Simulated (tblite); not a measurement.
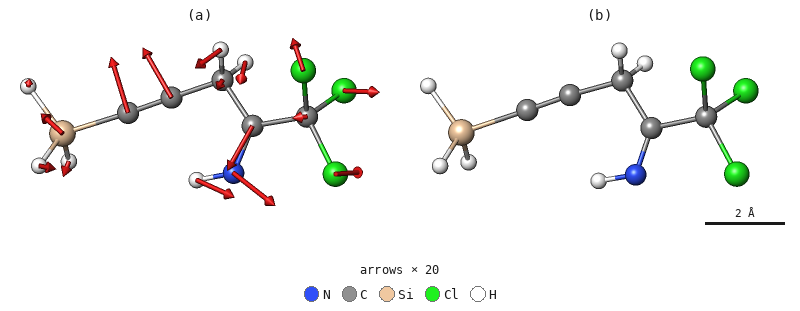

The structure of C5H6Cl3NSi before (left) and after (right) a relaxation, at one scale. The red arrows give the displacements, 20 times their true length.

A ball-and-stick model, seen from a free direction.

Computed with GFN2-xTB geometry optimisation, gas phase (tblite). 

Question: What changed between the two?

Answer: The atom that moves furthest after the best rigid fit is the N atom (0.082 Å). Largest moves by element: N 0.082 Å, C 0.077 Å, Cl 0.064 Å, H 0.062 Å, Si 0.045 Å. Near-neighbour distances that change, for instance: C–N 1.295 → 1.252 Å, C–H 1.133 → 1.094 Å, H–Si 1.497 → 1.463 Å, C–Si 1.825 → 1.850 Å. Among the angles between lasting bonds that change: N–C–C 122.3° → 127.9°, C–N–H 120.2° → 115.0°, Cl–C–Cl 112.8° → 108.7°. After 36 geometry steps the energy has fallen by 6.04 kcal/mol.

Time and hardware: the GFN2-xTB geometry optimisation behind this (16 atoms in its input) took 0.37 s of wall time on one thread of Arm Neoverse V2, with a peak memory of 0.18 GiB. The host was shared with other jobs.
